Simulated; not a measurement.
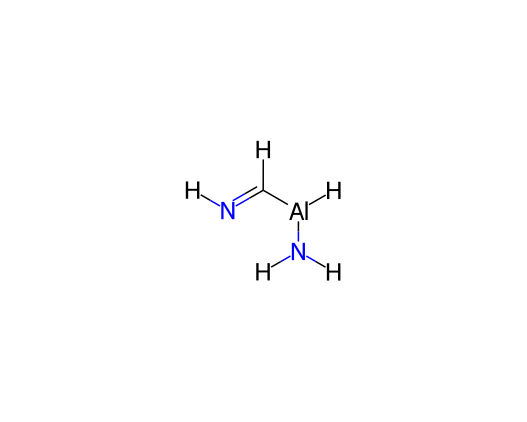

> Transcribe the drawing into SMILES.

[H]/N=[CH]/[AlH][NH2]

> What is the molecular formula?

CH5AlN2.

> An optimisation with PBE0-D4/def2-TZVP gave a structure of which point group?

Cs. Other conformers may differ.

More results for the same structure follow; atom numbers are the same in all pictures, views and colours differ. The computed structure is the end point of a PBE0-D4/def2-TZVP optimisation.

Dipole moment

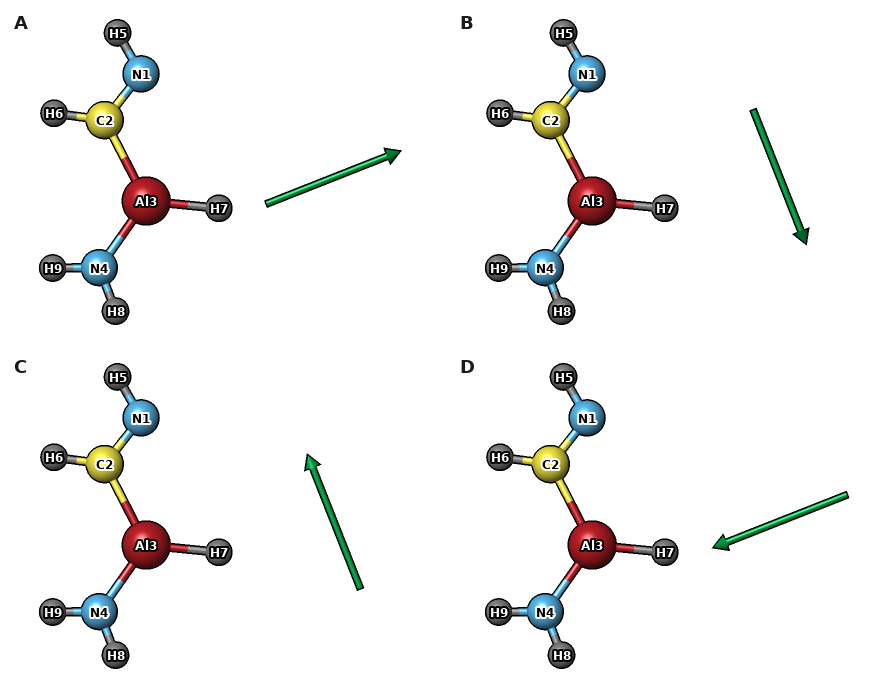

The same molecule four times, each with an arrow. Level of theory: RKS PBE0-D4/def2-TZVP.

> Which arrow points along the dipole moment, from the negative to the positive end?

D. The dipole moment is 2.73 D; it points from the side of H7 to the side of H9 (the outermost atoms at the two ends).

Levels of theory compared

Program: an electronic-structure code.

Compare HOMO energy (eV) at these levels: BHLYP-D4/def2-TZVPP; BLYP-D4/def2-TZVPP; CAM-B3LYP-D4/def2-TZVPP; PBE-D4/def2-TZVPP; PBE0-D4/def2-SVP; PBE0-D4/def2-TZVPP; r2SCAN-D4/def2-TZVPP; revPBE-D4/def2-TZVPP.

```
                  level  HOMO energy (eV)
    BHLYP-D4/def2-TZVPP             −8.22
     BLYP-D4/def2-TZVPP             −5.36
CAM-B3LYP-D4/def2-TZVPP             −8.27
      PBE-D4/def2-TZVPP             −5.44
       PBE0-D4/def2-SVP             −6.63
     PBE0-D4/def2-TZVPP             −6.85
   r2SCAN-D4/def2-TZVPP             −5.71
   revPBE-D4/def2-TZVPP             −5.40
```

Charges

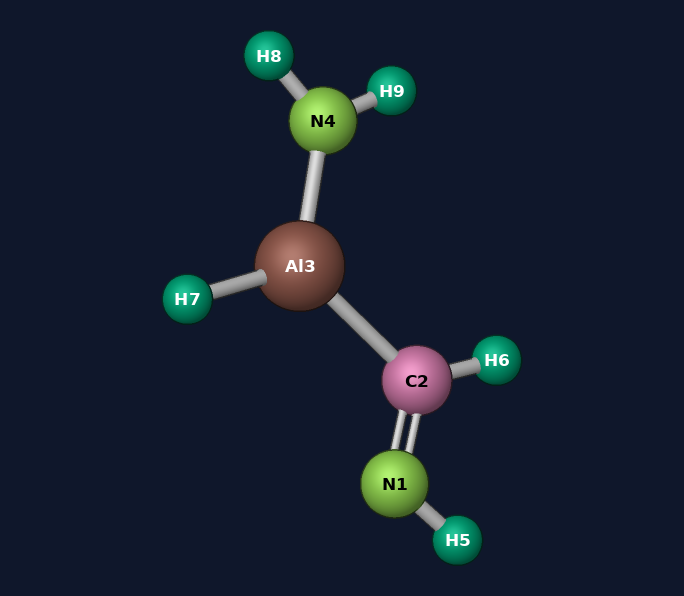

The questions are on Mulliken charges. Level of theory: RKS ωB97M-V/def2-TZVPP.

List the Mulliken charges.

```
atom  value (e)
  N1      −0.26
  C2      −0.20
 Al3       0.52
  N4      −0.38
  H5       0.11
  H6       0.09
  H7      −0.10
  H8       0.11
  H9       0.10
```

Mulliken values depend strongly on the basis set and can even reverse the polarity of a bond.

Time and hardware: 10 timed runs behind this (inputs of 9 atoms) needed 0.85 to 17 s of wall time each (median 2.2 s), on 2 threads of Arm Neoverse V2. Of these: PBE0-D4/def2-SVP single point, 0.85 s; BLYP-D4/def2-TZVPP single point, 1.8 s; PBE0-D4/def2-TZVPP single point, 2.1 s; BHLYP-D4/def2-TZVPP single point, 2.2 s; r2SCAN-D4/def2-TZVPP single point, 4.4 s; PBE0-D4/def2-TZVP relaxation, 17 s. Launch command: `dft run in.yaml --threads 2 --pin off --events-out ev --progress --plain --max-ram 4352MiB`. The times give a sense of scale, and aren't a controlled comparison. The hosts were shared with other jobs. The program was a development build.
